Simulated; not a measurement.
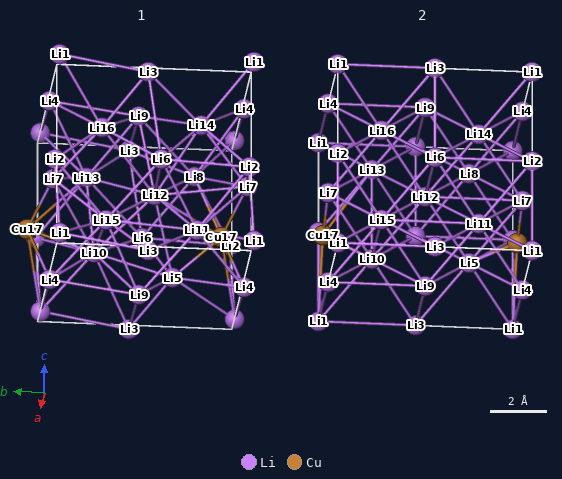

Two geometries of a defect cell of composition Li16Cu, drawn at one scale. One is the start of a relaxation, the other its converged end. Style: ball-and-stick. Shown: the cell of the calculation, reduced to other axes, from a free direction. Lengths and directions refer to the drawn axes.

These are results of DFT PBEsol, scalar-relativistic, plane waves, PAW, not measurements. Settings: plane-wave cutoff 420 eV; k-point mesh 4 × 4 × 4; occupations fermi dirac; smearing width 0.05 eV; no spin polarisation; atoms relaxed in a fixed cell; force threshold 0.03 eV/Å; at most 60 steps.

Question: Which of the two is the end point?

Answer: Structure 1 is the relaxed one. It is an interstitial Cu in bcc Li. The run was meant to prepare an end point of a later path (interstitial hop) calculation, from a guessed geometry; whether the relaxed structure still is that end point isn't judged here. The atom that moves furthest is Li5 (0.79 Å roughly along [0 1 −1]). By element the largest moves are Li 0.79 Å, Cu 0.68 Å. The cell doesn't change. Near-neighbour distances that change, for instance: Li5–Li7 3.022 → 4.290 Å, Li12–Cu17 3.992 → 2.995 Å, Li11–Cu17 3.986 → 3.204 Å, Li10–Cu17 1.951 → 2.544 Å. Among the angles between lasting bonds that change: Li5–Cu17–Li7 102.0° → 137.6°, Li5–Li12–Li14 109.5° → 135.8°, Li1–Cu17–Li13 133.5° → 107.2°. The energy falls by 1.691 eV per cell of the calculation in 12 accepted moves (14 points after the start). Largest force component: 2.1 eV/Å at the start, 0.028 eV/Å at the end. The line search rejected the trial steps at points 7, 13 of the run, counted from 0. The forces were under the threshold at step 4 (counted from 0), but the run went on from there. The run took 82 s on 4 threads of INTEL(R) XEON(R) PLATINUM 8581C CPU @ 2.10GHz (Emerald Rapids), with other jobs on the host, peak memory 1 GiB.

Limits of the set-up: the periodic images lie only 7.0 Å apart, so the values are limited by the cell's size.
